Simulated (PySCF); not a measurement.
Property calculation, with input and output: AlHBr2

- system: AlHBr2, SMILES [Br][AlH][Br]
- method: HF/def2-SVP, RHF (PySCF 2.14.0)

The geometry comes from this level: PBE0-D4/def2-TZVP.

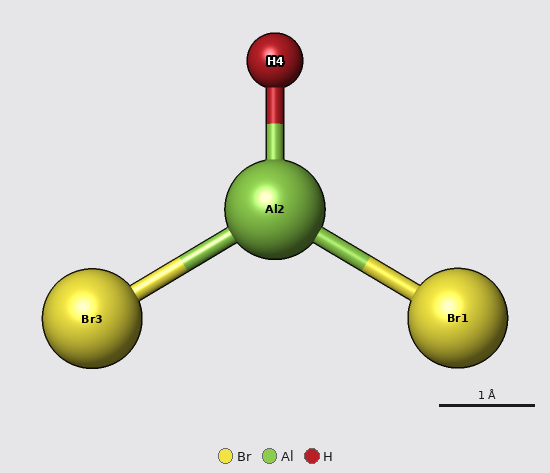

The structure (ball-and-stick view, seen on its broad side; atoms are numbered from 1 in the order of the input). Sticks mark near contacts. Bond lengths as drawn: Al–Br 2.24 Å and Al–H 1.57 Å.

**The input (calc.py)**
```python
import numpy
from pyscf import gto, scf, lo

mol = gto.M(
    atom='''
Br    -3.837278     0.215807    -1.264983
Al     0.205224     0.265884    -0.002835
Br     1.994417    -3.388279     1.173709
H      1.742705     2.792637     0.055747
''',
    max_memory=1860,
    spin=0,
    verbose=3,
    unit='bohr',
    basis='def2-svp',
)

mf = mol.RHF()
mf.conv_tol = 1e-10
mf.kernel()
if not mf.converged:
    mf = mf.newton().run(mf.mo_coeff, mf.mo_occ)

e_final = mf.e_tot
print('E = %.10f Eh' % e_final)
dip = mf.dip_moment()
pop, q = mf.mulliken_pop()
quad = mf.quad_moment()
occ = mf.mo_coeff[:, mf.mo_occ > 0]
iaos = lo.vec_lowdin(lo.iao.iao(mol, occ), mf.get_ovlp())
c = iaos.T @ mf.get_ovlp() @ occ
pop_iao, q_iao = scf.hf.mulliken_pop(lo.iao.reference_mol(mol), (c * mf.mo_occ[mf.mo_occ > 0]) @ c.T, numpy.eye(c.shape[0]), verbose=0)
print('IAO charges', numpy.round(q_iao, 4))
```

Machine: 1 thread of Arm Neoverse V2, 24 GiB of memory available, shared host.

Launched with:
```bash
OMP_NUM_THREADS=1 python calc.py
```

**Log**
```
converged SCF energy = -5386.76825382142
E = -5386.7682538214 Eh
Dipole moment(X, Y, Z, Debye):  0.58635,  0.96509,  0.02203
 ** Mulliken pop  **
pop of  0 Br 1s           1.99993
pop of  0 Br 2s           1.99980
pop of  0 Br 3s           1.99590
pop of  0 Br 4s           1.33512
pop of  0 Br 5s           0.62482
pop of  0 Br 2px          1.99896
pop of  0 Br 2py          1.99906
pop of  0 Br 2pz          1.99905
pop of  0 Br 3px          1.99507
pop of  0 Br 3py          1.99611
pop of  0 Br 3pz          1.99580
pop of  0 Br 4px          0.72182
pop of  0 Br 4py          0.81600
pop of  0 Br 4pz          0.78235
pop of  0 Br 5px          0.89479
pop of  0 Br 5py          1.10466
pop of  0 Br 5pz          1.08895
pop of  0 Br 3dxy         1.64529
pop of  0 Br 3dyz         1.64609
pop of  0 Br 3dz^2        1.64571
pop of  0 Br 3dxz         1.64514
pop of  0 Br 3dx2-y2      1.64540
pop of  0 Br 4dxy         0.34618
pop of  0 Br 4dyz         0.34542
pop of  0 Br 4dz^2        0.34588
pop of  0 Br 4dxz         0.34649
pop of  0 Br 4dx2-y2      0.34654
pop of  0 Br 5dxy         0.01217
pop of  0 Br 5dyz         0.00886
pop of  0 Br 5dz^2        0.01111
pop of  0 Br 5dxz         0.01470
pop of  0 Br 5dx2-y2      0.01685
pop of  1 Al 1s           1.99945
pop of  1 Al 2s           1.99131
pop of  1 Al 3s           0.80536
pop of  1 Al 4s          -0.00140
pop of  1 Al 2px          1.98030
pop of  1 Al 2py          1.98183
pop of  1 Al 2pz          1.97658
pop of  1 Al 3px          0.29825
pop of  1 Al 3py          0.35033
pop of  1 Al 3pz          0.10373
pop of  1 Al 4px          0.09605
pop of  1 Al 4py          0.14595
pop of  1 Al 4pz          0.09858
pop of  1 Al 3dxy         0.08051
pop of  1 Al 3dyz         0.02300
pop of  1 Al 3dz^2        0.02189
pop of  1 Al 3dxz         0.02994
pop of  1 Al 3dx2-y2      0.06926
pop of  2 Br 1s           1.99993
pop of  2 Br 2s           1.99980
pop of  2 Br 3s           1.99590
pop of  2 Br 4s           1.33512
pop of  2 Br 5s           0.62483
pop of  2 Br 2px          1.99904
pop of  2 Br 2py          1.99898
pop of  2 Br 2pz          1.99905
pop of  2 Br 3px          1.99588
pop of  2 Br 3py          1.99529
pop of  2 Br 3pz          1.99582
pop of  2 Br 4px          0.79468
pop of  2 Br 4py          0.74198
pop of  2 Br 4pz          0.78351
pop of  2 Br 5px          1.06351
pop of  2 Br 5py          0.93329
pop of  2 Br 5pz          1.09165
pop of  2 Br 3dxy         1.64535
pop of  2 Br 3dyz         1.64533
pop of  2 Br 3dz^2        1.64572
pop of  2 Br 3dxz         1.64590
pop of  2 Br 3dx2-y2      1.64532
pop of  2 Br 4dxy         0.34641
pop of  2 Br 4dyz         0.34625
pop of  2 Br 4dz^2        0.34588
pop of  2 Br 4dxz         0.34563
pop of  2 Br 4dx2-y2      0.34634
pop of  2 Br 5dxy         0.01550
pop of  2 Br 5dyz         0.01349
pop of  2 Br 5dz^2        0.01112
pop of  2 Br 5dxz         0.00987
pop of  2 Br 5dx2-y2      0.01370
pop of  3 H 1s            0.71022
pop of  3 H 2s            0.49120
pop of  3 H 2px           0.00212
pop of  3 H 2py           0.00540
pop of  3 H 2pz           0.00008
 ** Mulliken atomic charges  **
charge of    0Br =     -0.37002
charge of    1Al =      0.94909
charge of    2Br =     -0.37006
charge of    3H =     -0.20902
Traceless quadrupole moment (Debye*A):

IAO charges [-0.314   0.8662 -0.3141 -0.2381]
```

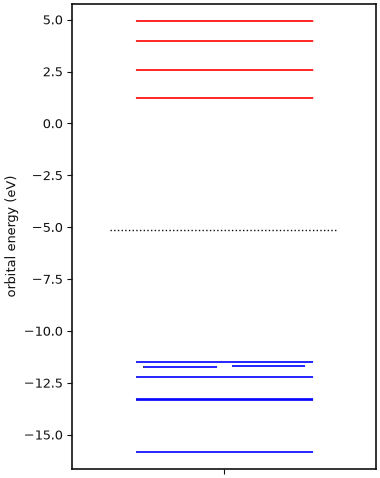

Orbital energies near the frontier; the dotted line parts filled from empty levels, and levels within 0.02 eV of each other stand side by side. Highest filled −11.47 eV, lowest empty 1.23 eV, 12.70 eV apart.

**Results in brief**

- outcome: converged
- total energy: −5386.768254 hartree
- basis functions: 87
- HOMO: −11.47 eV
- LUMO: 1.23 eV
- dipole moment: 1.13 D
- wall time: 1.6 s
- peak memory: 0.17 GiB
